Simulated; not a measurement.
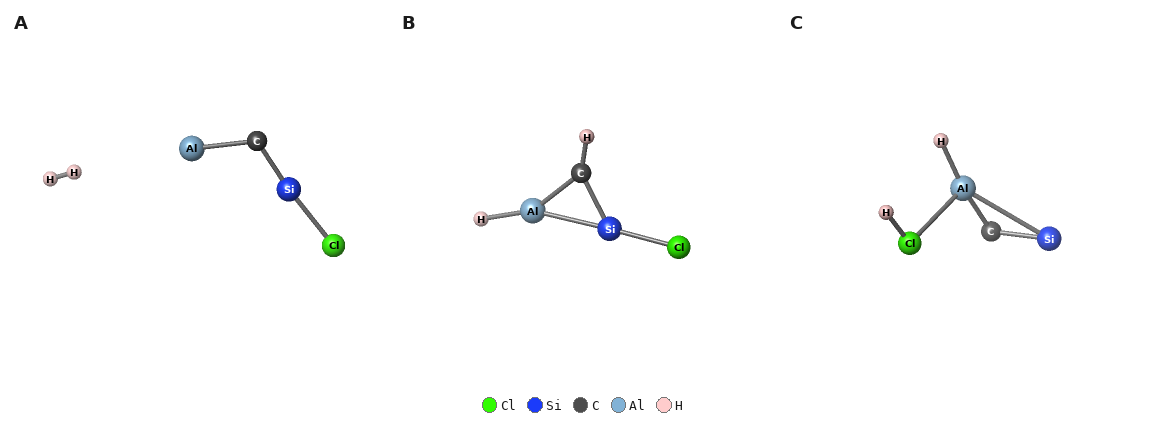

3 stationary structures of one formula. Geometries: PBE0-D4/def2-TZVP. Electronic energies: RHF-CCSD(T) (frozen core)/def2-TZVPP, without zero-point energy. No frequency run is at hand to confirm each as a minimum.

Question: Which is lowest in energy, and by how much?

Answer: B is lowest (Cs); C lies 219.5 kJ/mol above it (C1), A lies 266.4 kJ/mol above it (Cs).

Timing: 3 timed runs behind this (CCSD(T)/def2-TZVPP; inputs of 6 atoms) took 24 to 32 s of wall time each, on 2 threads of Intel Xeon Platinum 8375C. The hosts were shared with other jobs. The program was a development build.
